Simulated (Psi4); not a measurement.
**MP2/aug-cc-pVQZ (density fitting, density fitting for correlation) run of AlH2Cl (SMILES [H][Al]([H])[Cl])**

What is the energy difference between two shapes of AlH2Cl at MP2/aug-cc-pVQZ (density fitting, density fitting for correlation)? Input form: a Python script.

Program for the calculation: Psi4 1.11.

2 further runs of the same task are left out: 2 set aside as unsound or not needed.

## (1) The structure to begin with

The species is AlH2Cl (4 atoms), meant as a singlet with charge 0. SMILES: `[H][Al]([H])[Cl]`. The shape comes from GFN2-xTB, which is rough for such elements, and wasn't checked as a minimum.

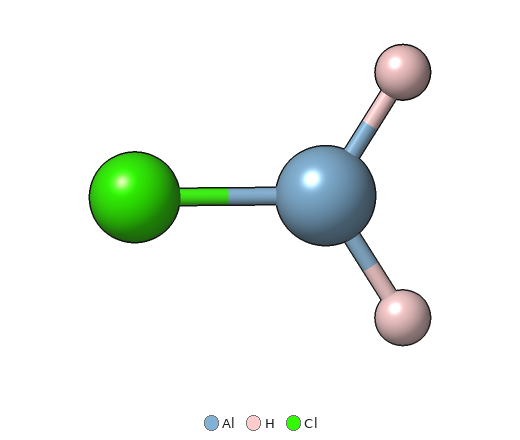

The structure, seen from a chosen angle (aluminium light blue, hydrogen pink, chlorine green).

## (2) A single-point energy at MP2/aug-cc-pVQZ (density fitting, density fitting for correlation)

Input file job.py:

```python
import psi4

psi4.set_memory(1600000000)
psi4.set_num_threads(1)
psi4.core.set_output_file('output.dat', False)

mol = psi4.geometry("""
0 1
Al     0.09407057     0.15671499    -0.00415740
H      2.99903315     0.20692501     0.02515225
H     -1.23038178     2.74282409    -0.03684966
Cl    -1.86272194    -3.10648298     0.01587370
units bohr
symmetry c1
no_reorient
no_com
""")

psi4.set_options({
    'basis': 'aug-cc-pVQZ',
    'scf_type': 'df',
    'freeze_core': True,
    'mp2_type': 'df',
})

e_tot = psi4.energy("mp2", molecule=mol)
print(f'mp2 energy: {e_tot:.10f} Eh')
```

Launch:

```
$ python job.py
```

output.dat:

```text
[...]
  Running in c1 symmetry.
[...]
  Nuclear repulsion =   73.011449266648029
[...]
  Multiplicity = 1
[...]
  Nalpha       = 16
  Nbeta        = 16
[...]
    Number of basis functions: 260
[...]
   @DF-RHF iter   1:  -702.66165289467563   -5.28917e-01   6.98949e-04 ADIIS/DIIS
[...]
   @DF-RHF iter   9:  -702.67659413474337   -1.00272e-10   6.09624e-09 DIIS
[...]
    Orbital Energies [Eh]
    ---------------------
    Doubly Occupied:
       1A   -104.825700     2A    -58.490480     3A    -10.554711
       4A     -8.021408     5A     -8.020550     6A     -8.020405
       7A     -4.908726     8A     -3.224078     9A     -3.222372
      10A     -3.220878    11A     -1.093875    12A     -0.596106
      13A     -0.499167    14A     -0.494329    15A     -0.483343
      16A     -0.429053
[...]
  @DF-RHF Final Energy:  -702.67659413474337
   => Energetics <=
    Nuclear Repulsion Energy =             73.0114492666480288
    One-Electron Energy =               -1119.1657241993812022
    Two-Electron Energy =                 343.4776807979898194
    Total Energy =                       -702.6765941347433682
[...]
 Multipole Moments:
 ------------------------------------------------------------------------------------
     Multipole            Electronic (a.u.)      Nuclear  (a.u.)        Total (a.u.)
 ------------------------------------------------------------------------------------
 L = 1.  Multiply by 2.5417464519 to convert [e a0] to [Debye]
 Dipole X            :         28.8114035          -28.6747042            0.1366993
 Dipole Y            :         48.0508947          -47.8231667            0.2277280
 Dipole Z            :         -0.2100459            0.2041093           -0.0059366
 Magnitude           :                                                    0.2656727
[...]
```

On the terminal:

```text
mp2 energy: -702.9752841701 Eh
```

It took 8.4 s on 1 thread of AMD EPYC 7B13 (Zen 3), shared host; peak memory 0.62 GiB.

## (3) The distorted shape

Input file alclh2.xyz:

```xyz
4
AlClH2
Al     0.033985     0.066839     0.052331
H      1.578770     0.084599    -0.004338
H     -0.651717     1.451750    -0.025195
Cl    -0.955671    -1.678350     0.035366
```

Input file job.py:

```python
import psi4

psi4.set_memory(1600000000)
psi4.set_num_threads(1)
psi4.core.set_output_file('psi4.out', False)

with open('alclh2.xyz') as f:
    atoms = ''.join(f.readlines()[2:])
molecule = psi4.geometry('0 1\n' + atoms + 'symmetry c1\nno_reorient\nno_com')

psi4.set_options({
    'basis': 'aug-cc-pVQZ',
    'scf_type': 'df',
    'freeze_core': True,
    'mp2_type': 'df',
})

result, w = psi4.energy('mp2', return_wfn=True)
print(f'mp2 energy: {result:.10f} Eh')
```

Launch:

```
$ python job.py
```

psi4.out:

```text
[...]
  Running in c1 symmetry.
[...]
  Nuclear repulsion =   73.161251499664104
[...]
  Multiplicity = 1
[...]
  Nalpha       = 16
  Nbeta        = 16
[...]
    Number of basis functions: 260
[...]
   @DF-RHF iter   1:  -702.66100178461363   -5.25780e-01   6.98777e-04 DIIS/ADIIS
[...]
   @DF-RHF iter   9:  -702.67592612540943   -1.01750e-10   6.09136e-09 DIIS
[...]
    Orbital Energies [Eh]
    ---------------------
    Doubly Occupied:
       1A   -104.826527     2A    -58.491271     3A    -10.555684
       4A     -8.022387     5A     -8.021511     6A     -8.021365
       7A     -4.909290     8A     -3.224680     9A     -3.223015
      10A     -3.221401    11A     -1.095555    12A     -0.595995
      13A     -0.498929    14A     -0.495083    15A     -0.484669
      16A     -0.427417
[...]
  @DF-RHF Final Energy:  -702.67592612540943
   => Energetics <=
    Nuclear Repulsion Energy =             73.1612514996641039
    One-Electron Energy =               -1119.4447949489440362
    Two-Electron Energy =                 343.6076173238704428
    Total Energy =                       -702.6759261254094326
[...]
 Multipole Moments:
 ------------------------------------------------------------------------------------
     Multipole            Electronic (a.u.)      Nuclear  (a.u.)        Total (a.u.)
 ------------------------------------------------------------------------------------
 L = 1.  Multiply by 2.5417464519 to convert [e a0] to [Debye]
 Dipole X            :         28.1957921          -28.1144930            0.0812990
 Dipole Y            :         49.5996465          -49.3722962            0.2273503
 Dipole Z            :         -2.2649550            2.3659220            0.1009670
 Magnitude           :                                                    0.2617098
[...]
```

On the terminal:

```text
mp2 energy: -702.9746496745 Eh
```

Run time: 8.4 s. Hardware: 1 thread of AMD EPYC 7B13 (Zen 3), shared host; peak memory 0.62 GiB.

## (4) What came out

At MP2/aug-cc-pVQZ (density fitting, density fitting for correlation), 10 core orbitals frozen:

| quantity | value |
| --- | --- |
| first shape: total energy | -702.97528 Eh |
| first shape: HOMO energy (Hartree–Fock orbitals) | -11.68 eV |
| first shape: LUMO energy (Hartree–Fock orbitals) | 0.50 eV |
| first shape: HOMO–LUMO gap (Hartree–Fock orbitals) | 12.17 eV |
| first shape: correlation energy (10 core orbitals frozen) | -298.7 mEh |
| distorted shape: total energy | -702.97465 Eh |
| distorted shape: HOMO energy (Hartree–Fock orbitals) | -11.63 eV |
| distorted shape: LUMO energy (Hartree–Fock orbitals) | 0.49 eV |
| distorted shape: HOMO–LUMO gap (Hartree–Fock orbitals) | 12.12 eV |
| distorted shape: correlation energy (10 core orbitals frozen) | -298.7 mEh |
| energy change with the atoms displaced | 0.017 eV |

With the atoms displaced the energy rises by 0.02 eV (0.4 kcal/mol). The first shape isn't relaxed at this level, so the change isn't measured from a minimum.
